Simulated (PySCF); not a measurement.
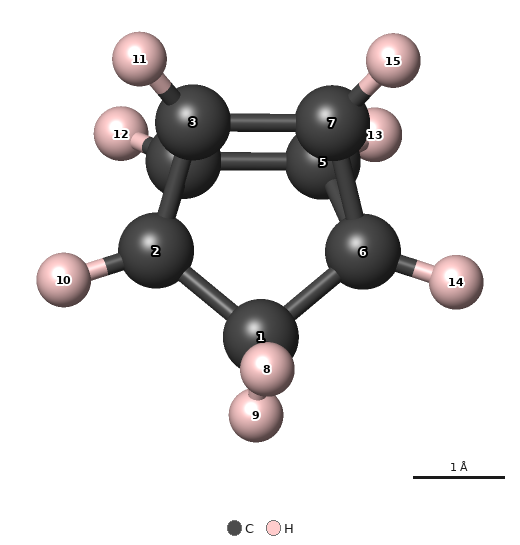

The input geometry (ball-and-stick view, seen at a tilt; atoms are numbered from 1 in the order of the input).

C7H8: single-point calculation

System: C7H8 (Quadricyclane).
Method: PBE/6-31G*, RKS (PySCF 2.14.0).

The geometry comes from this level: GFN2-xTB.

### Input (job.py)
```python
from pyscf import gto, dft

mol = gto.M(
    atom=[
    ('C', (-0.643920, -0.413330, 1.244410)),
    ('C', (0.666210, -0.829160, 0.629080)),
    ('C', (0.581730, -0.805100, -0.873320)),
    ('C', (1.278260, 0.308870, -0.142700)),
    ('C', (0.099720, 1.242320, -0.442760)),
    ('C', (-1.086420, 0.559760, 0.183630)),
    ('C', (-0.597370, 0.128250, -1.172630)),
    ('H', (-1.335210, -1.250980, 1.351430)),
    ('H', (-0.511390, 0.065440, 2.215930)),
    ('H', (1.301010, -1.549360, 1.121700)),
    ('H', (0.970030, -1.562540, -1.529540)),
    ('H', (2.315890, 0.588100, -0.118700)),
    ('H', (0.166140, 2.291930, -0.667180)),
    ('H', (-2.024010, 1.085590, 0.276700)),
    ('H', (-1.180690, 0.140180, -2.076060)),
],
    max_memory=1860,
    verbose=3,
    basis='6-31g*',
    spin=0,
)

ks = dft.RKS(mol, xc='pbe')
ks.conv_tol = 1e-10
ks.grids.level = 5
ks.kernel()
if not ks.converged:
    ks = ks.newton().run(ks.mo_coeff, ks.mo_occ)

energy = ks.e_tot
print('E(%s) = %.9f' % ('PBE', energy))
```

Machine: 1 thread of Intel Xeon @ 2.70GHz, 189 GiB of memory available, shared host.

Command:
```bash
OMP_NUM_THREADS=1 python job.py
```

### Log
```
converged SCF energy = -271.08481892405
E(PBE) = -271.084818924
```

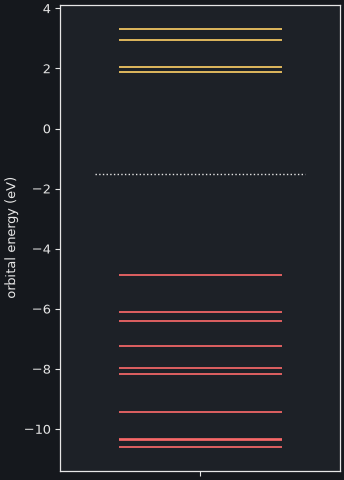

Orbital energies near the frontier; the dotted line parts filled from empty levels, and levels within 0.02 eV of each other stand side by side. Highest filled −4.87 eV, lowest empty 1.87 eV, 6.74 eV apart.

### Summary

- outcome: converged
- total energy: −271.084819 hartree
- basis functions: 114
- HOMO: −4.87 eV
- LUMO: 1.87 eV
- dipole moment: 0.03 D
- wall time: 50 s
- peak memory: 0.63 GiB
